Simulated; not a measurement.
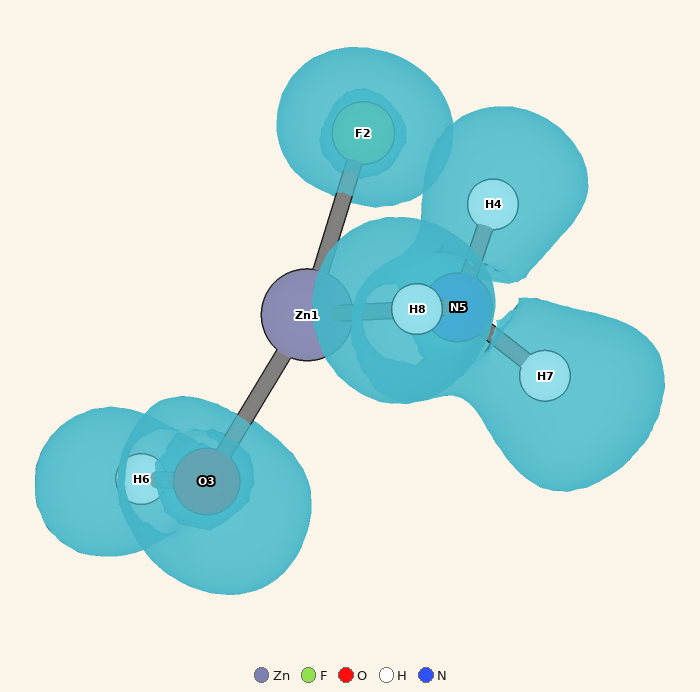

The picture shows: FH4NOZn. Isosurface of the electron localisation function at 0.75 (cyan), seen at an oblique angle. Core shells and regions of very low density are left out.

These are results of UKS B3LYP-D4/def2-SVP, not measurements.

| atom | x (Å) | y (Å) | z (Å) |
| --- | --- | --- | --- |
| Zn | -0.8595 | -0.3015 | -0.0726 |
| F | -1.2780 | 0.6312 | -1.5579 |
| O | -1.1305 | -1.4365 | 1.3004 |
| H | 0.9055 | 1.1252 | -1.0166 |
| N | 1.1045 | 0.5844 | -0.1696 |
| H | -2.0233 | -1.8042 | 1.2959 |
| H | 1.9008 | -0.0283 | -0.3519 |
| H | 1.3804 | 1.2297 | 0.5723 |

Where are the electrons localised?

The ELF exceeds this value in one region wrapped around F (its valence shell), one joined region spread over several atoms (H, N), in which their bonds and any lone pairs are merged and one joined region spread over several atoms (H, O), in which their bonds and any lone pairs are merged.

Values along some short contacts:
Zn–O (1.80 Å): the ELF peaks at about 0.85 in the valence shell of O, 0.6 Å from its nucleus, and is about 0.15 at the midpoint. Zn–F (1.80 Å): the ELF peaks at about 0.80 in the valence shell of F, 0.5 Å from its nucleus, and is about 0.15 at the midpoint.

Run time: the B3LYP-D4/def2-SVP relaxation behind this (8 atoms in its input) took 38 s on 2 threads of Intel Xeon Gold 6455B (Sapphire Rapids), with a peak memory of 0.3 GiB. Command: `dft run input.yaml --threads 2 --pin off --max-ram 3072MiB --backend cpu --events-out ev --progress --plain --runs-dir out`. The host was shared, and the program was a development build.
